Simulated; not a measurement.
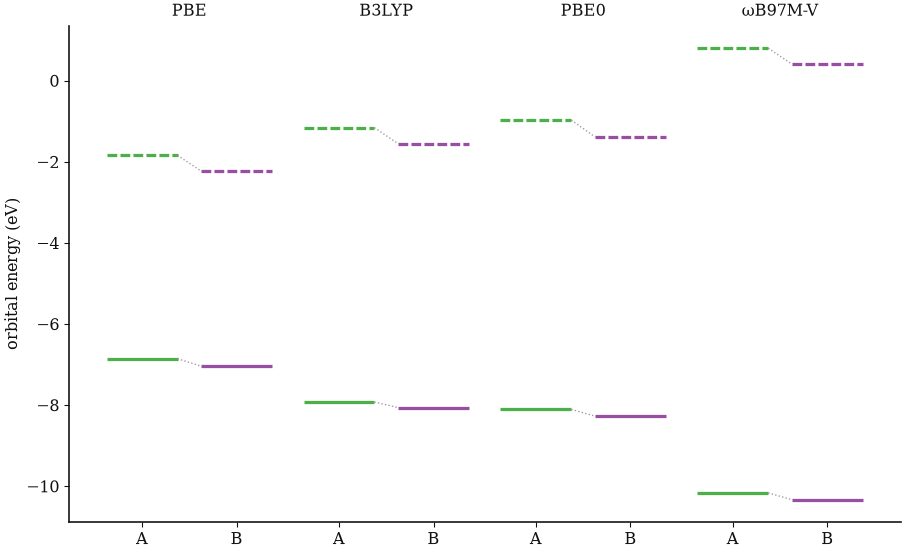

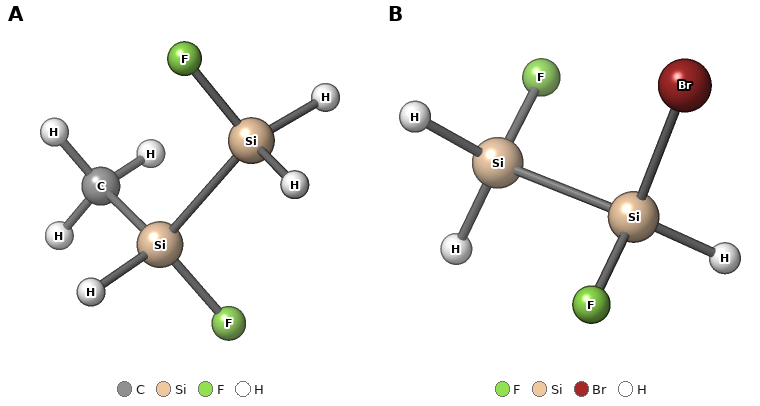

One change: A, CH₆F₂Si₂ (SMILES C[Si@@H](F)[SiH2]F), becomes B, Si₂H₃BrF₂ (SMILES F[SiH2][Si@H](F)Br). CH₃ on Si is replaced by Br. HOMO (solid) and LUMO (dashed) computed in def2-TZVPP at PBE0-D4/def2-TZVP geometries, both minima by their frequencies, gas phase. Empty levels above zero depend strongly on the basis.

> What does the change do to HOMO and LUMO?

PBE: the HOMO falls by 0.18 eV, the LUMO falls by 0.39 eV, and the separation goes from 5.01 to 4.81 eV. B3LYP: the HOMO falls by 0.14 eV, the LUMO falls by 0.39 eV, and the separation goes from 6.77 to 6.51 eV. PBE0: the HOMO falls by 0.16 eV, the LUMO falls by 0.41 eV, and the separation goes from 7.13 to 6.89 eV. ωB97M-V: the HOMO falls by 0.17 eV, the LUMO falls by 0.39 eV, and the separation goes from 10.97 to 10.74 eV.

> Do the functionals agree on the effect?

They agree on the direction for both levels; the HOMO shift lies between −0.18 and −0.14 eV and the LUMO shift between −0.41 and −0.39 eV, while the separations themselves differ by up to 6.0 eV between functionals.

Caveats: one conformer of each flexible molecule.
